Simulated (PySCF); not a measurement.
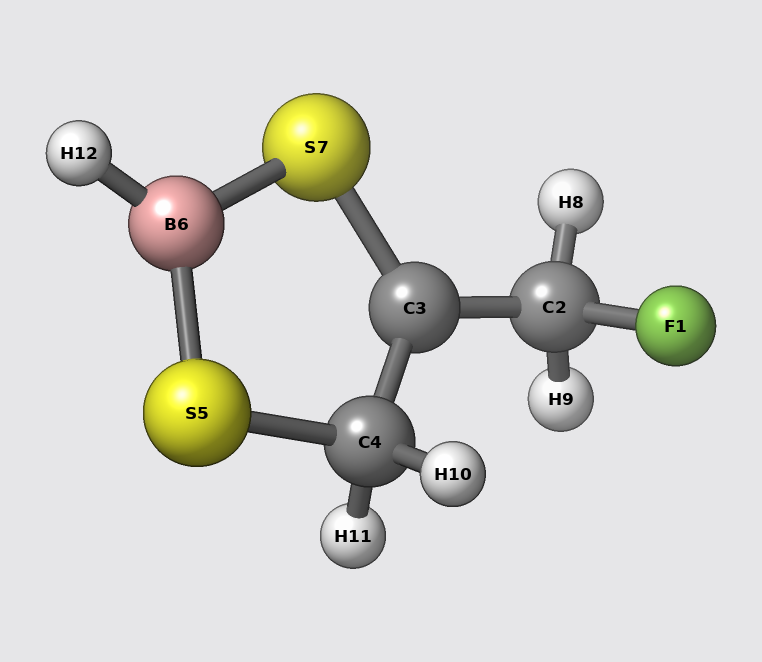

Charge 0, doublet. The geometry was computed by an optimisation with GFN2-xTB. No frequency run is at hand to confirm it as a minimum. Properties computed with UKS B3LYP, pcH-1 on B C F H S, non-relativistic (PySCF 2.14.0).

Give the isotropic hyperfine couplings (Fermi-contact term alone) of F1, C2, C3, C4, S5, B6, S7, H8, H9, H10, H11, H12.

```
atom  isotope  a_iso (MHz)
  F1      19F        222.9
  C2      13C        −14.3
  C3      13C         90.0
  C4      13C        −32.8
  S5      33S          1.8
  B6      11B          1.0
  S7      33S          1.7
  H8       1H          0.4
  H9       1H         42.5
 H10       1H        126.9
 H11       1H         98.4
 H12       1H         −5.1
```

The geometry is semi-empirical. Around B such bond lengths and angles can be off by a tenth of an ångström or more and by several degrees, and values that hang on the shape move with them.

The PySCF run behind this (12 atoms in its input) took 33 s on one thread of AMD EPYC 9R45, with a peak memory of 0.94 GiB. The host was shared with other jobs, which can slow a run.
